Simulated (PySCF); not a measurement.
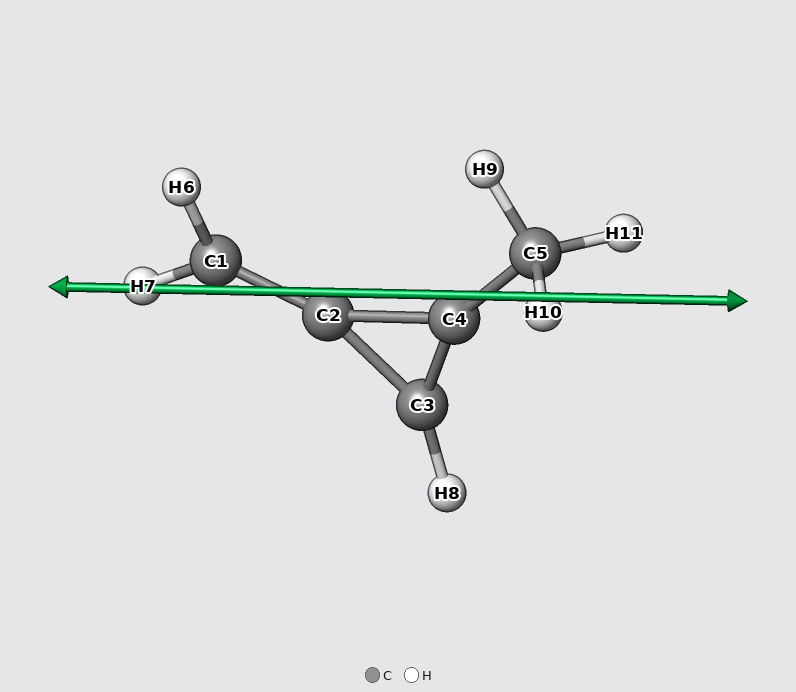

The double arrow shows the direction of the transition dipole to excited singlet state 4 (its length means nothing). Geometry: a frame of a GFN2-xTB molecular-dynamics simulation, not a minimum. Properties computed with TDDFT PBE0/def2-SVPD, vertical, gas phase, core orbitals frozen in the response (PySCF 2.14.0).

**How is the transition polarised?**

Close to the long direction C1···C5.

**Where does the transition lie, and how strong is it?**

6.35 eV (195 nm), oscillator strength 0.023, mainly HOMO → LUMO+2 (weight 0.56); transition dipole 0.99 D.

The TDDFT PBE0/def2-SVPD run behind this (11 atoms in its input) took 7.3 s (wall time) on one thread of Arm Neoverse V2, with a peak memory of 0.61 GiB. The host was shared with other jobs.
